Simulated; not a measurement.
# Run report: Rb2Ru, geometry relaxation (part 1 of 2)

The run: geometry relaxation of Rb2Ru (I4/mmm, 3 atoms in the cell). Method and program: DFT PBE, scalar-relativistic, plane waves, PAW.

The structure was built on a prototype by a generator; it need not be a known phase. The run did not end well. It belongs to a series of runs on one base structure; here: anti-CaC2 type (I4/mmm, No. 139).

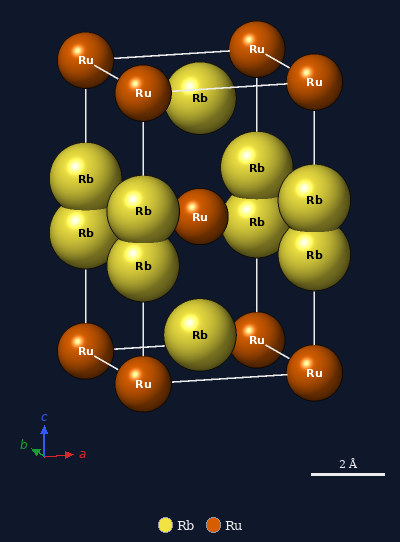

**Figure 1.** The structure as given in the input (spheres-only view of the cell 2 times as large as that of the calculation, set on its symmetry axes, seen slightly off an axis).

**Outcome**

```tsv
quantity	value
outcome	stopped at the time limit
space group (tolerance 0.01 Å)	I4/mmm (139)
final cell	a = 10.144 Å, b = 10.144 Å, c = 10.144 Å, α = 160.77°, β = 160.77°, γ = 27.33°
hardware	1 thread of Intel Xeon @ 2.50GHz (Skylake/Cascade Lake), 192 GiB of memory available, shared host
wall time	5.7 min
peak memory	0.74 GiB
```

**What went wrong**

The run was cut off by its time limit, so the output is incomplete.

**Input**
```yaml
crystal:
  lattice:
    - [-2.4803224031, 2.4803224031, 4.067983787]
    - [2.4803224031, -2.4803224031, 4.067983787]
    - [2.4803224031, 2.4803224031, -4.067983787]
  atoms:
    - { symbol: Rb, position: [0.593, 0.593, 0.0] }
    - { symbol: Rb, position: [0.407, 0.407, 0.0] }
    - { symbol: Ru, position: [0.0, 0.0, 0.0] }
basis:
  ecutwfc: 420
kpoints:
  mp_grid: { grid: [6, 6, 6] }
hamiltonian:
  xc: pbe
scf:
  occupations: { method: gaussian, width: 0.1 }
  lower_state_search: "off"
output:
  forces: true
  stress: true
  eigenvalues: true
relax:
  adjacent_minimum: "off"
  f_tol: 0.04
  max_steps: 70
  cell: { stress_tol: 0.4 }
```

Launch command:
```bash
dft run input.yaml --threads 1 --pin off --max-ram 2560MiB --backend cpu --events-out ev --progress --plain --runs-dir out
```

**Log**
```
Engine: dft, x86_64-unknown-linux-gnu
Pseudopotentials: kind: paw
Pseudopotential: Rb, paw, valence charge 9, recommended cutoff 420 eV (normal), Rb.paw
Pseudopotential: Ru, paw, valence charge 16, recommended cutoff 420 eV (normal), Ru.paw
Functional definition: PBE
  parameter kappa = 0.804
  parameter beta = 0.06672455060314922
  exchange = pbe_x(kappa = kappa, mu = beta*pi^2/3)
  correlation = pbe_c(beta = beta)
Crystal: 3 atoms, lattice volume = 100.105 Å³
Basis set: ecut = 420 eV, 1945 PW (Γ), exchange–correlation on 72×72×72 points (8 copies of the dense FFT grid, shifted against one another)
Bands: 21, of which v1, the nominal top of the filled ones, is band 17 counted from 1 (16 counted from 0)
Symmetry: 16 space group operations
Space group: I4/mmm (ITA 139), of the structure as read, at distance tolerance 4.6e-5 Å
k-points: 30 of 216
Non-local potential: Rb, projectors of the file, l = 0: 3, l = 1: 2, l = 2: 2
Non-local potential: Ru, projectors of the file, l = 0: 3, l = 1: 2, l = 2: 2, l = 3: 1
PAW form: soft (Blöchl's): semilocal exchange-correlation on the pseudo side does not see the compensation charge
PAW one-centre angular grid: Rb, 110 points (default); XC on 64 Gauss nodes
PAW one-centre angular grid: Ru, 590 points (default); XC on 64 Gauss nodes
Initial density: superposition of atomic densities (neutral atoms: chi_scale 0, normalization atom), corrected by the library's trained network
Initial wavefunctions: pseudopotential atomic-orbital guess
Functional: x = pbe(κ = 0.804, μ = 0.2195149727645171), c = pbe(β = 0.06672455060314922)
SCF iter   1: F=—  HF=-12770.985693 eV  |F-HF|=—  |Δ(HF+E_count)|=         —  Δρ=6.25e-1  dr2=8.61e2  ethr=1.77e-3  ⟨swp⟩=18.7  Hψ=7607  notcnv=0
preconditioner: auto → LDOS  [metal: Δε(μ)=0.065 eV  Ē_g=15.783 eV  σ=0.100 eV  W_gap=0.32  n_scr=14 (ndim 8)  ℏωp=20.3 eV  f_vac=0.456  D(μ)=2.96/eV (n_scr^D=14)  β→1.0]
SCF iter   2: F=—  HF=-12734.139279 eV  |F-HF|=—  |Δ(HF+E_count)|=    3.68e1  Δρ=7.44e-1  dr2=8.23e2  ethr=1.77e-3  ⟨swp⟩=13.1  Hψ=8865  notcnv=0  defer=1
preconditioner: auto → none  [insulator: Δε(μ)=0.172 eV  Ē_g=8.690 eV  σ=0.100 eV  W_gap=0.66  n_scr=14 (ndim 8)  ℏωp=12.9 eV  f_vac=0.125  D(μ)=0.31/eV (n_scr^D=0)  ε∞_Penn≈3.2  β→0.5]
SCF iter   3: F=—  HF=-12377.518493 eV  |F-HF|=—  |Δ(HF+E_count)|=    3.57e2  Δρ=1.59e-1  dr2=2.98e1  ethr=1.77e-3  ⟨swp⟩=13.8  Hψ=5657  notcnv=0  defer=46
SCF iter   4: F=—  HF=-12395.252090 eV  |F-HF|=—  |Δ(HF+E_count)|=    1.77e1  Δρ=2.94e-1  dr2=2.14e2  ethr=1.77e-3  ⟨swp⟩=12.9  Hψ=4523  notcnv=0  defer=34  recentre
SCF iter   5: F=—  HF=-12388.683806 eV  |F-HF|=—  |Δ(HF+E_count)|=    6.57e0  Δρ=1.86e-1  dr2=8.48e1  ethr=1.77e-3  ⟨swp⟩=9.2  Hψ=3631  notcnv=0  defer=4
SCF iter   6: F=—  HF=-12374.440525 eV  |F-HF|=—  |Δ(HF+E_count)|=    1.42e1  Δρ=5.15e-2  dr2=6.68e0  ethr=1.77e-3  ⟨swp⟩=7.5  Hψ=2408  notcnv=0  defer=1
SCF iter   7: F=—  HF=-12374.170041 eV  |F-HF|=—  |Δ(HF+E_count)|=   2.70e-1  Δρ=3.54e-2  dr2=1.12e0  ethr=1.77e-3  ⟨swp⟩=6.1  Hψ=1969  notcnv=0  defer=3
SCF iter   8: F=—  HF=-12374.030649 eV  |F-HF|=—  |Δ(HF+E_count)|=   1.39e-1  Δρ=1.60e-2  dr2=1.85e-1  ethr=1.77e-3  ⟨swp⟩=4.8  Hψ=1581  notcnv=0  defer=2
SCF iter   9: F=—  HF=-12374.029138 eV  |F-HF|=—  |Δ(HF+E_count)|=   1.51e-3  Δρ=8.77e-3  dr2=1.10e-1  ethr=5.45e-4  ⟨swp⟩=2.2  Hψ=864  notcnv=0
SCF iter  10: F=—  HF=-12374.038496 eV  |F-HF|=—  |Δ(HF+E_count)|=   9.36e-3  Δρ=9.38e-3  dr2=1.68e-1  ethr=3.24e-4  ⟨swp⟩=2.3  Hψ=1032  notcnv=0
SCF iter  11: F=—  HF=-12374.026342 eV  |F-HF|=—  |Δ(HF+E_count)|=   1.22e-2  Δρ=3.94e-3  dr2=3.08e-2  ethr=3.24e-4  ⟨swp⟩=1.0  Hψ=791  notcnv=0
SCF iter  12: F=—  HF=-12374.024058 eV  |F-HF|=—  |Δ(HF+E_count)|=   2.28e-3  Δρ=9.30e-4  dr2=1.73e-3  ethr=9.06e-5  ⟨swp⟩=1.5  Hψ=655  notcnv=0
SCF iter  13: F=—  HF=-12374.024137 eV  |F-HF|=—  |Δ(HF+E_count)|=   7.97e-5  Δρ=1.93e-4  dr2=6.63e-5  ethr=5.10e-6  ⟨swp⟩=2.8  Hψ=861  notcnv=0
SCF iter  14: F=—  HF=-12374.024135 eV  |F-HF|=—  |Δ(HF+E_count)|=   2.07e-6  Δρ=1.12e-4  dr2=2.40e-5  ethr=1.95e-7  ⟨swp⟩=2.8  Hψ=1043  notcnv=0
SCF iter  15: F=—  HF=-12374.024134 eV  |F-HF|=—  |Δ(HF+E_count)|=   1.06e-6  Δρ=6.90e-5  dr2=9.49e-6  ethr=7.07e-8  ⟨swp⟩=1.3  Hψ=643  notcnv=0
SCF iter  16: F=—  HF=-12374.024134 eV  |F-HF|=—  |Δ(HF+E_count)|=   5.67e-7  Δρ=2.57e-5  dr2=1.36e-6  ethr=2.79e-8  ⟨swp⟩=1.5  Hψ=663  notcnv=0
SCF iter  17: F=-12374.024134 eV  HF=-12374.024134 eV  |F-HF|=5.87e-9  |Δ(HF+E_count)|=   3.88e-9  Δρ=1.85e-6  dr2=6.98e-9  ethr=2.94e-10  ⟨swp⟩=12.0  Hψ=5192  notcnv=0
SCF 1 converged in 17 iterations: F = -12374.024134 eV  dr2 = 6.98e-9
  greatest PAW one-centre occupation: 0.999 electrons in one spin orbital (limit 2), on the Ru atom at site 2 (counted from 0), in its partial waves of l = 0
relax step   1: F+E_penalty+E_count = -12374.02413374 eV  Δ(F+E_penalty+E_count) = +0.000e0 eV  max|allowed force component| = 1.089e2 eV/Å  Δτ_max = 0.0000 Å  P = +79.660 GPa  Ω = 100.105 Å³  (17 SCF iters, dr2 threshold 1.00e-7 eV, accepted)
Crystal: 3 atoms, lattice volume = 101.254 Å³
Basis set: ecut = 420 eV, 1961 PW (Γ), exchange–correlation on 72×72×72 points (8 copies of the dense FFT grid, shifted against one another)
Initial density: handed on by an earlier stage of this run
Initial wavefunctions: those handed on with the density
SCF iter   1: F=—  HF=-12399.285058 eV  |F-HF|=—  |Δ(HF+E_count)|=         —  Δρ=3.15e-2  dr2=1.49e0  ethr=3.10e-3  ⟨swp⟩=6.6  Hψ=3640  notcnv=0
preconditioner: auto → Kerker (q_TF=auto, 2.275 Å⁻¹)  [metal: Δε(μ)=0.023 eV  Ē_g=8.621 eV  σ=0.100 eV  W_gap=0.13  n_scr=14 (ndim 8)  ℏωp=17.3 eV  f_vac=0.006  D(μ)=9.39/eV (n_scr^D=128)]
SCF iter   2: F=—  HF=-12399.130713 eV  |F-HF|=—  |Δ(HF+E_count)|=   1.54e-1  Δρ=1.58e-2  dr2=4.29e-1  ethr=3.10e-3  ⟨swp⟩=1.0  Hψ=871  notcnv=0
SCF iter   3: F=—  HF=-12399.089656 eV  |F-HF|=—  |Δ(HF+E_count)|=   4.11e-2  Δρ=1.35e-2  dr2=1.09e-1  ethr=1.26e-3  ⟨swp⟩=1.7  Hψ=697  notcnv=0
SCF iter   4: F=—  HF=-12399.076748 eV  |F-HF|=—  |Δ(HF+E_count)|=   1.29e-2  Δρ=2.71e-3  dr2=1.47e-2  ethr=3.22e-4  ⟨swp⟩=1.0  Hψ=870  notcnv=0
SCF iter   5: F=—  HF=-12399.075552 eV  |F-HF|=—  |Δ(HF+E_count)|=   1.20e-3  Δρ=1.15e-3  dr2=8.85e-4  ethr=4.34e-5  ⟨swp⟩=2.0  Hψ=985  notcnv=0
SCF iter   6: F=—  HF=-12399.075403 eV  |F-HF|=—  |Δ(HF+E_count)|=   1.49e-4  Δρ=3.01e-4  dr2=1.00e-4  ethr=2.60e-6  ⟨swp⟩=2.2  Hψ=1125  notcnv=0
SCF iter   7: F=—  HF=-12399.075409 eV  |F-HF|=—  |Δ(HF+E_count)|=   5.72e-6  Δρ=6.25e-5  dr2=6.27e-6  ethr=2.94e-7  ⟨swp⟩=2.0  Hψ=789  notcnv=0
SCF iter   8: F=—  HF=-12399.075412 eV  |F-HF|=—  |Δ(HF+E_count)|=   3.78e-6  Δρ=2.70e-5  dr2=8.01e-7  ethr=1.84e-8  ⟨swp⟩=2.1  Hψ=871  notcnv=0
SCF iter   9: F=-12399.075413 eV  HF=-12399.075413 eV  |F-HF|=2.25e-8  |Δ(HF+E_count)|=   5.89e-7  Δρ=9.50e-6  dr2=1.41e-7  ethr=8.82e-10  ⟨swp⟩=7.0  Hψ=2938  notcnv=0
SCF 2 converged in 9 iterations: F = -12399.075413 eV  dr2 = 1.41e-7
  greatest PAW one-centre occupation: 1.000 electrons in one spin orbital (limit 2), on the Ru atom at site 2 (counted from 0), in its partial waves of l = 0
relax step   2: F+E_penalty+E_count = -12399.07541309 eV  Δ(F+E_penalty+E_count) = -2.505e1 eV  max|allowed force component| = 2.953e1 eV/Å  Δτ_max = 0.1950 Å  P = +27.726 GPa  Ω = 101.254 Å³  energy of the carried Pulay correction = -6.509e-4 eV  (9 SCF iters, dr2 threshold 3.00e-7 eV, accepted)
[... from here on the SCF iterations and repeated set-up lines of each step are left out, up to the last step ...]
SCF 3 converged in 9 iterations: F = -12403.333834 eV  dr2 = 4.48e-8
relax step   3: F+E_penalty+E_count = -12403.33383419 eV  Δ(F+E_penalty+E_count) = -4.258e0 eV  max|allowed force component| = 1.635e1 eV/Å  Δτ_max = 0.0456 Å  P = +16.536 GPa  Ω = 105.403 Å³  energy of the carried Pulay correction = -2.941e-3 eV  (9 SCF iters, dr2 threshold 3.00e-7 eV, accepted)
SCF 4 converged in 9 iterations: F = -12406.245404 eV  dr2 = 1.05e-7
relax step   4: F+E_penalty+E_count = -12406.24540390 eV  Δ(F+E_penalty+E_count) = -2.912e0 eV  max|allowed force component| = 7.160e0 eV/Å  Δτ_max = 0.0702 Å  P = +7.991 GPa  Ω = 109.111 Å³  energy of the carried Pulay correction = -4.910e-3 eV  (9 SCF iters, dr2 threshold 3.00e-7 eV, accepted)
SCF 5 converged in 9 iterations: F = -12407.484146 eV  dr2 = 4.18e-8
relax step   5: F+E_penalty+E_count = -12407.48414560 eV  Δ(F+E_penalty+E_count) = -1.239e0 eV  max|allowed force component| = 3.287e0 eV/Å  Δτ_max = 0.0559 Å  P = +3.772 GPa  Ω = 112.037 Å³  energy of the carried Pulay correction = -6.416e-3 eV  (9 SCF iters, dr2 threshold 3.00e-7 eV, accepted)
SCF 6 converged in 9 iterations: F = -12408.066505 eV  dr2 = 3.26e-8
relax step   6: F+E_penalty+E_count = -12408.06650514 eV  Δ(F+E_penalty+E_count) = -5.824e-1 eV  max|allowed force component| = 1.477e0 eV/Å  Δτ_max = 0.0511 Å  P = +1.422 GPa  Ω = 113.963 Å³  energy of the carried Pulay correction = -7.385e-3 eV  (9 SCF iters, dr2 threshold 3.00e-7 eV, accepted)
SCF 7 converged in 8 iterations: F = -12408.315155 eV  dr2 = 2.08e-7
relax step   7: F+E_penalty+E_count = -12408.31515452 eV  Δ(F+E_penalty+E_count) = -2.486e-1 eV  max|allowed force component| = 6.407e-1 eV/Å  Δτ_max = 0.0466 Å  P = +0.113 GPa  Ω = 114.177 Å³  energy of the carried Pulay correction = -7.492e-3 eV  (8 SCF iters, dr2 threshold 3.00e-7 eV, accepted)
SCF 8 converged in 8 iterations: F = -12408.412649 eV  dr2 = 2.03e-7
relax step   8: F+E_penalty+E_count = -12408.41264908 eV  Δ(F+E_penalty+E_count) = -9.749e-2 eV  max|allowed force component| = 2.139e-1 eV/Å  Δτ_max = 0.0484 Å  P = -0.106 GPa  Ω = 109.676 Å³  energy of the carried Pulay correction = -5.204e-3 eV  (8 SCF iters, dr2 threshold 3.00e-7 eV, accepted)
SCF 9 converged in 8 iterations: F = -12408.430184 eV  dr2 = 3.49e-8
relax step   9: F+E_penalty+E_count = -12408.43018437 eV  Δ(F+E_penalty+E_count) = -1.754e-2 eV  max|allowed force component| = 2.750e-2 eV/Å  Δτ_max = 0.0274 Å  P = -0.089 GPa  Ω = 106.787 Å³  energy of the carried Pulay correction = -3.684e-3 eV  (8 SCF iters, dr2 threshold 3.00e-7 eV, accepted)
SCF 10 converged in 8 iterations: F = -12408.518549 eV  dr2 = 7.26e-10
relax step  10: F+E_penalty+E_count = -12408.51854906 eV  Δ(F+E_penalty+E_count) = -8.836e-2 eV  max|allowed force component| = 2.702e-2 eV/Å  Δτ_max = 0.0000 Å  P = +0.901 GPa  Ω = 106.787 Å³  stress off target by 2.74e0 GPa  SCF on the basis re-selected at this cell (its energy is not comparable with the rows above)  (8 SCF iters)
SCF 11 converged in 7 iterations: F = -12408.552643 eV  dr2 = 4.77e-8
relax step  11: F+E_penalty+E_count = -12408.55264290 eV  Δ(F+E_penalty+E_count) = -3.409e-2 eV  max|allowed force component| = 4.866e-2 eV/Å  Δτ_max = 0.0002 Å  P = +0.808 GPa  Ω = 106.230 Å³  energy of the carried Pulay correction = +3.106e-5 eV  (7 SCF iters, dr2 threshold 3.00e-7 eV, accepted)
SCF 12 converged in 7 iterations: F = -12408.602569 eV  dr2 = 1.59e-7
relax step  12: F+E_penalty+E_count = -12408.60256929 eV  Δ(F+E_penalty+E_count) = -4.993e-2 eV  max|allowed force component| = 8.447e-5 eV/Å  Δτ_max = 0.0367 Å  P = +0.694 GPa  Ω = 106.416 Å³  energy of the carried Pulay correction = +2.328e-5 eV  (7 SCF iters, dr2 threshold 3.00e-7 eV, accepted)
SCF 13 converged in 7 iterations: F = -12408.639343 eV  dr2 = 1.63e-7
relax step  13: F+E_penalty+E_count = -12408.63934268 eV  Δ(F+E_penalty+E_count) = -3.677e-2 eV  max|allowed force component| = 1.431e-2 eV/Å  Δτ_max = 0.0277 Å  P = +0.486 GPa  Ω = 107.714 Å³  energy of the carried Pulay correction = -4.912e-5 eV  (7 SCF iters, dr2 threshold 3.00e-7 eV, accepted)
SCF 14 converged in 8 iterations: F = -12408.669226 eV  dr2 = 3.17e-8
relax step  14: F+E_penalty+E_count = -12408.66922635 eV  Δ(F+E_penalty+E_count) = -2.988e-2 eV  max|allowed force component| = 2.344e-3 eV/Å  Δτ_max = 0.0196 Å  P = +0.377 GPa  Ω = 107.894 Å³  energy of the carried Pulay correction = -5.827e-5 eV  (8 SCF iters, dr2 threshold 3.00e-7 eV, accepted)
SCF 15 converged in 7 iterations: F = -12408.692656 eV  dr2 = 2.20e-7
relax step  15: F+E_penalty+E_count = -12408.69265551 eV  Δ(F+E_penalty+E_count) = -2.343e-2 eV  max|allowed force component| = 2.496e-2 eV/Å  Δτ_max = 0.0257 Å  P = +0.340 GPa  Ω = 107.678 Å³  energy of the carried Pulay correction = -4.283e-5 eV  (7 SCF iters, dr2 threshold 3.00e-7 eV, accepted)
SCF 16 converged in 7 iterations: F = -12408.704811 eV  dr2 = 3.70e-8
relax step  16: F+E_penalty+E_count = -12408.70481122 eV  Δ(F+E_penalty+E_count) = -1.216e-2 eV  max|allowed force component| = 9.282e-2 eV/Å  Δτ_max = 0.0071 Å  P = -0.102 GPa  Ω = 108.501 Å³  energy of the carried Pulay correction = -9.377e-5 eV  (7 SCF iters, dr2 threshold 3.00e-7 eV, accepted)
SCF 17 converged in 8 iterations: F = -12408.694954 eV  dr2 = 1.32e-7
relax step  17: F+E_penalty+E_count = -12408.69495417 eV  Δ(F+E_penalty+E_count) = +9.857e-3 eV  max|allowed force component| = 2.186e-1 eV/Å  Δτ_max = 0.0799 Å  P = +0.186 GPa  Ω = 108.202 Å³  energy of the carried Pulay correction = -7.190e-5 eV  (8 SCF iters, dr2 threshold 3.00e-7 eV, rejected (line search))
SCF 18 converged in 10 iterations: F = -12408.711621 eV  dr2 = 1.63e-9
relax step  18: F+E_penalty+E_count = -12408.71162053 eV  Δ(F+E_penalty+E_count) = -6.809e-3 eV  max|allowed force component| = 9.479e-3 eV/Å  Δτ_max = 0.0241 Å  P = -0.000 GPa  Ω = 107.436 Å³  energy of the carried Pulay correction = -2.514e-5 eV  (10 SCF iters, accepted)
SCF 19 converged in 8 iterations: F = -12408.747514 eV  dr2 = 2.22e-10
relax step  19: F+E_penalty+E_count = -12408.74751375 eV  Δ(F+E_penalty+E_count) = -3.589e-2 eV  max|allowed force component| = 7.568e-3 eV/Å  Δτ_max = 0.0000 Å  P = +0.500 GPa  Ω = 107.436 Å³  stress off target by 1.47e0 GPa  SCF on the basis re-selected at this cell (its energy is not comparable with the rows above)  (8 SCF iters)
SCF 20 converged in 6 iterations: F = -12408.763165 eV  dr2 = 2.18e-7
relax step  20: F+E_penalty+E_count = -12408.76316538 eV  Δ(F+E_penalty+E_count) = -1.565e-2 eV  max|allowed force component| = 1.256e-2 eV/Å  Δτ_max = 0.0068 Å  P = +0.479 GPa  Ω = 107.573 Å³  energy of the carried Pulay correction = +5.154e-7 eV  (6 SCF iters, dr2 threshold 3.00e-7 eV, accepted)
SCF 21 converged in 6 iterations: F = -12408.786195 eV  dr2 = 1.14e-7
relax step  21: F+E_penalty+E_count = -12408.78619463 eV  Δ(F+E_penalty+E_count) = -2.303e-2 eV  max|allowed force component| = 2.201e-3 eV/Å  Δτ_max = 0.0126 Å  P = +0.490 GPa  Ω = 107.656 Å³  energy of the carried Pulay correction = +7.515e-6 eV  (6 SCF iters, dr2 threshold 3.00e-7 eV, accepted)
SCF 22 converged in 6 iterations: F = -12408.816143 eV  dr2 = 1.95e-7
relax step  22: F+E_penalty+E_count = -12408.81614275 eV  Δ(F+E_penalty+E_count) = -2.995e-2 eV  max|allowed force component| = 7.170e-3 eV/Å  Δτ_max = 0.0136 Å  P = +0.529 GPa  Ω = 107.400 Å³  energy of the carried Pulay correction = +3.620e-5 eV  (6 SCF iters, dr2 threshold 3.00e-7 eV, accepted)
SCF 23 converged in 6 iterations: F = -12408.845732 eV  dr2 = 1.44e-7
relax step  23: F+E_penalty+E_count = -12408.84573215 eV  Δ(F+E_penalty+E_count) = -2.959e-2 eV  max|allowed force component| = 5.155e-3 eV/Å  Δτ_max = 0.0110 Å  P = +0.425 GPa  Ω = 108.096 Å³  energy of the carried Pulay correction = +1.340e-5 eV  (6 SCF iters, dr2 threshold 3.00e-7 eV, accepted)
SCF 24 converged in 6 iterations: F = -12408.874359 eV  dr2 = 2.21e-7
relax step  24: F+E_penalty+E_count = -12408.87435892 eV  Δ(F+E_penalty+E_count) = -2.863e-2 eV  max|allowed force component| = 2.051e-2 eV/Å  Δτ_max = 0.0151 Å  P = +0.464 GPa  Ω = 107.833 Å³  energy of the carried Pulay correction = +4.410e-5 eV  (6 SCF iters, dr2 threshold 3.00e-7 eV, accepted)
SCF 25 converged in 7 iterations: F = -12408.899157 eV  dr2 = 5.15e-8
relax step  25: F+E_penalty+E_count = -12408.89915724 eV  Δ(F+E_penalty+E_count) = -2.480e-2 eV  max|allowed force component| = 1.455e-2 eV/Å  Δτ_max = 0.0032 Å  P = +0.301 GPa  Ω = 107.930 Å³  energy of the carried Pulay correction = +5.429e-5 eV  (7 SCF iters, dr2 threshold 3.00e-7 eV, accepted)
SCF 26 converged in 6 iterations: F = -12408.918375 eV  dr2 = 2.29e-7
relax step  26: F+E_penalty+E_count = -12408.91837544 eV  Δ(F+E_penalty+E_count) = -1.922e-2 eV  max|allowed force component| = 4.189e-2 eV/Å  Δτ_max = 0.0198 Å  P = +0.298 GPa  Ω = 108.025 Å³  energy of the carried Pulay correction = +6.460e-5 eV  (6 SCF iters, dr2 threshold 3.00e-7 eV, accepted)
SCF 27 converged in 9 iterations: F = -12408.926223 eV  dr2 = 1.27e-8
relax step  27: F+E_penalty+E_count = -12408.92622337 eV  Δ(F+E_penalty+E_count) = -7.848e-3 eV  max|allowed force component| = 1.226e-1 eV/Å  Δτ_max = 0.0254 Å  P = -0.125 GPa  Ω = 106.039 Å³  energy of the carried Pulay correction = +1.804e-4 eV  (9 SCF iters, dr2 threshold 3.00e-7 eV, accepted)
SCF 28 converged in 8 iterations: F = -12408.932707 eV  dr2 = 4.24e-8
relax step  28: F+E_penalty+E_count = -12408.93270656 eV  Δ(F+E_penalty+E_count) = -6.483e-3 eV  max|allowed force component| = 9.927e-3 eV/Å  Δτ_max = 0.0301 Å  P = -0.022 GPa  Ω = 106.618 Å³  energy of the carried Pulay correction = +1.631e-4 eV  (8 SCF iters, dr2 threshold 3.00e-7 eV, accepted)
SCF 29 converged in 8 iterations: F = -12408.977295 eV  dr2 = 2.88e-10
relax step  29: F+E_penalty+E_count = -12408.97729525 eV  Δ(F+E_penalty+E_count) = -4.459e-2 eV  max|allowed force component| = 9.163e-3 eV/Å  Δτ_max = 0.0000 Å  P = +0.581 GPa  Ω = 106.618 Å³  stress off target by 1.59e0 GPa  SCF on the basis re-selected at this cell (its energy is not comparable with the rows above)  (8 SCF iters)
SCF 30 converged in 7 iterations: F = -12409.001411 eV  dr2 = 2.97e-7
relax step  30: F+E_penalty+E_count = -12409.00141107 eV  Δ(F+E_penalty+E_count) = -2.412e-2 eV  max|allowed force component| = 3.688e-3 eV/Å  Δτ_max = 0.0133 Å  P = +0.409 GPa  Ω = 108.426 Å³  energy of the carried Pulay correction = -6.134e-5 eV  (7 SCF iters, dr2 threshold 3.00e-7 eV, accepted)
SCF 31 converged in 6 iterations: F = -12409.022043 eV  dr2 = 3.79e-8
relax step  31: F+E_penalty+E_count = -12409.02204283 eV  Δ(F+E_penalty+E_count) = -2.063e-2 eV  max|allowed force component| = 1.511e-3 eV/Å  Δτ_max = 0.0098 Å  P = +0.323 GPa  Ω = 109.250 Å³  energy of the carried Pulay correction = -6.767e-5 eV  (6 SCF iters, dr2 threshold 3.00e-7 eV, accepted)
SCF 32 converged in 6 iterations: F = -12409.040158 eV  dr2 = 1.27e-7
relax step  32: F+E_penalty+E_count = -12409.04015827 eV  Δ(F+E_penalty+E_count) = -1.812e-2 eV  max|allowed force component| = 1.779e-3 eV/Å  Δτ_max = 0.0093 Å  P = +0.297 GPa  Ω = 109.564 Å³  energy of the carried Pulay correction = -4.543e-5 eV  (6 SCF iters, dr2 threshold 3.00e-7 eV, accepted)
SCF 33 converged in 6 iterations: F = -12409.055341 eV  dr2 = 1.35e-7
relax step  33: F+E_penalty+E_count = -12409.05534142 eV  Δ(F+E_penalty+E_count) = -1.518e-2 eV  max|allowed force component| = 2.687e-3 eV/Å  Δτ_max = 0.0080 Å  P = +0.267 GPa  Ω = 109.754 Å³  energy of the carried Pulay correction = -1.613e-5 eV  (6 SCF iters, dr2 threshold 3.00e-7 eV, accepted)
SCF 34 converged in 7 iterations: F = -12409.067212 eV  dr2 = 6.63e-8
```
